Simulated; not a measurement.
The Am²⁴⁺ ion; electrons: [Xe] 4f14 5d3 (high spin). Theory: scalar-relativistic Kohn-Sham, PBE, spin-polarised, spherical densities, point nucleus (computed with the in-house radial solver).

Wanted: the number of electrons inside radius r (solid) and the radial density 4πr²ρ (dashed).

The count levels off at 71 electrons. Half of them lie within 0.245 bohr, 90 % within 0.630 bohr and 99 % within 1.00 bohr. The radial density has minima at 0.0164, 0.0714 and 0.200 bohr, where the count stands at 1.8, 10.8 and 30.2; these part the shells that the density resolves.

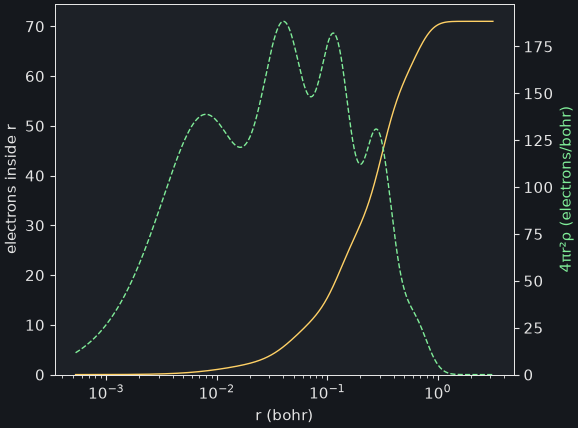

Run time: the run behind this needed 0.29 s (wall time) on one thread (processor not recorded).
